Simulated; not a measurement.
The calculation's input:

```
crystal:
  periodic: [false, false, false]
  atoms:
    - { symbol: C, position_ang: [-0.72278, 0.53226, -0.26453] }
    - { symbol: S, position_ang: [1.01742, 0.20228, 0.1694] }
    - { symbol: Na, position_ang: [1.44985, -2.35845, 2.14549] }
    - { symbol: H, position_ang: [-1.19332, -0.3611, -0.66008] }
    - { symbol: H, position_ang: [-0.73478, 1.3353, -0.99726] }
    - { symbol: H, position_ang: [-1.21576, 0.85706, 0.64712] }
    - { symbol: H, position_ang: [1.39937, -0.20735, -1.04014] }
total_charge: 1
basis:
  gaussian: { orbitals: cc-pVDZ }
hamiltonian:
  xc: pbe
  dispersion: d4
relax:
  f_tol: 0.015
  max_steps: 40
output:
  orbitals: {}
```

Command:

```sh
dft run input.yaml --threads 1 --pin off --max-ram 2048MiB --backend cpu --events-out ev --progress --plain --runs-dir out
```

The fields are those of the relaxed geometry.

Level of theory: RKS PBE-D4/cc-pVDZ.

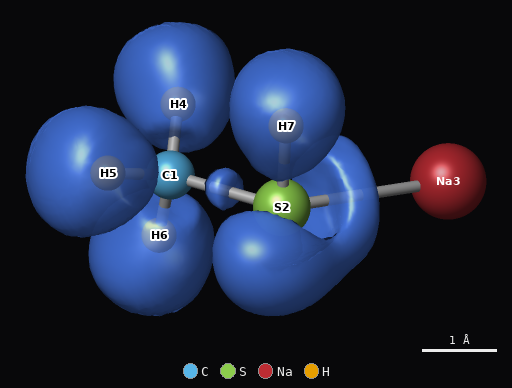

CH4NaS (charge +1). Isosurface of the ELF at 0.85 (blue), seen from one side. Only the valence region is drawn (cores and ρ < 0.01 e/Å³ removed).

Q: Where are the electrons localised?

A: The ELF exceeds this value in one region between bonded C–S atoms (shared pairs), four regions around hydrogen nuclei and one region wrapped around S (its valence shell).

Values along some short contacts:
C–S (1.84 Å): the ELF peaks at about 0.90 between the atoms (localised, covalent bonding). Na–S (2.78 Å): the ELF peaks at about 0.95 in the valence shell of S, 1.0 Å from its nucleus, and falls to about 0 next to Na; an ionic contact with no shared pair.

Run time: the PBE-D4/cc-pVDZ relaxation behind this (7 atoms in its input) took 11 s of wall time on one thread of Intel Xeon Platinum 8559C (Emerald Rapids). The host was shared with other jobs. The program was a development build.
